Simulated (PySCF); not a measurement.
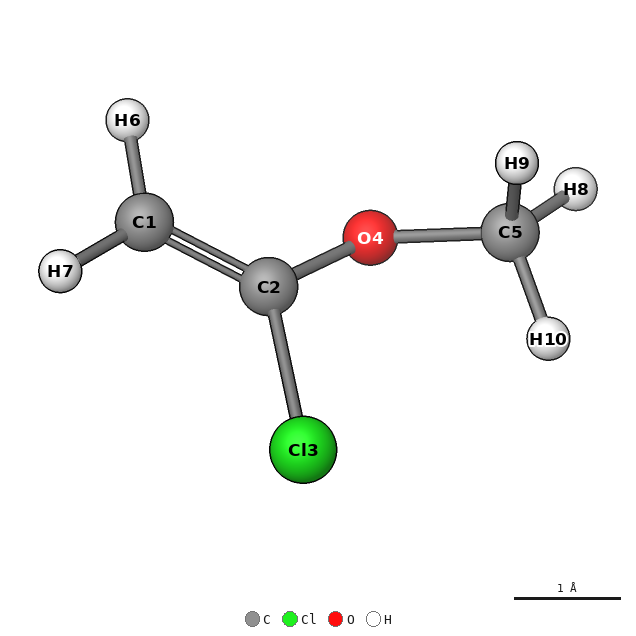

Computed geometry: PBE0-D3(BJ)/def2-SVP optimisation. No frequency run is at hand to confirm it as a minimum.

Estimate the angles C2–C1–H6, C2–C1–H7, C1–C2–Cl3, C1–C2–O4, Cl3–C2–O4, C2–O4–C5, O4–C5–H8, O4–C5–H9, O4–C5–H10.

```
    angle  degrees
 C2–C1–H6    118.6
 C2–C1–H7    121.0
C1–C2–Cl3    120.8
 C1–C2–O4    123.5
Cl3–C2–O4    115.6
 C2–O4–C5    118.4
 O4–C5–H8    106.4
 O4–C5–H9    111.1
O4–C5–H10    111.2
```

Time and hardware: the PBE0-D3(BJ)/def2-SVP geometry optimisation behind this (10 atoms in its input) took 25 s of wall time on one thread (processor not recorded).
